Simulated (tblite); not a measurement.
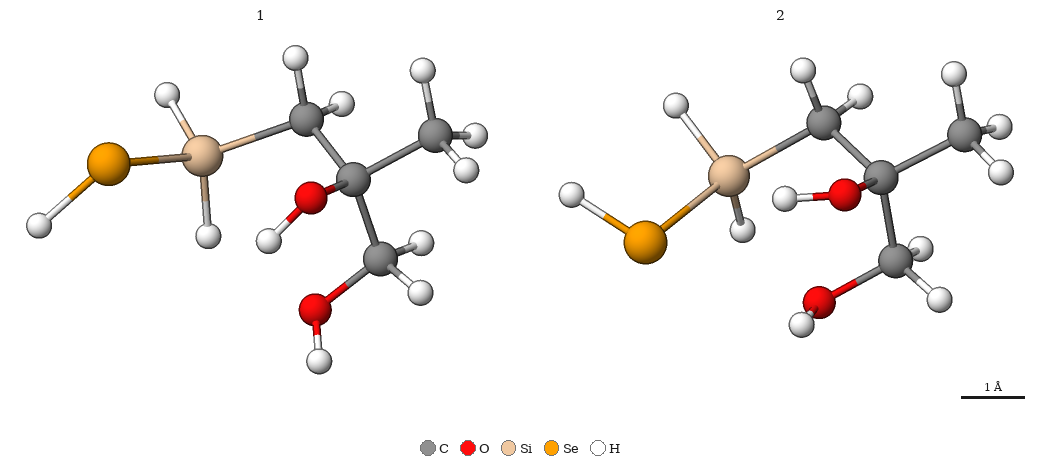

Two geometries of C4H12O2SeSi, drawn at one scale. One is the start of a relaxation, the other its converged end. The picture is a ball-and-stick view, seen at a tilt.

The calculation used GFN2-xTB geometry optimisation, gas phase (tblite 0.8.0). 

**Which geometry has the lower energy?**

Structure 2 is the relaxed one. The energy falls by 19.9 kcal/mol in 121 geometry steps. The atom that moves furthest after the best rigid fit is the Se atom (1.33 Å). By element the largest moves are Se 1.33 Å, H 0.94 Å, Si 0.38 Å, O 0.31 Å, C 0.15 Å. Some distances before and after: O–Si 3.087 → 2.593 Å, H–Se 1.531 → 1.427 Å, C–Si 1.857 → 1.912 Å, C–O 1.363 → 1.407 Å. Among the angles between lasting bonds that change: Si–Se–H 109.5° → 97.2°, O–C–H 113.7° → 106.4°, C–Si–H 111.0° → 118.0°. Among other motions, groups turn about Se–Si by about 80°, C–O by about 45°, C–O by about 45°.

Cost: the GFN2-xTB geometry optimisation behind this (20 atoms in its input) took 0.95 s of wall time on one thread of Arm Neoverse V2, with a peak memory of 0.18 GiB. The host was shared, so the time is rough.
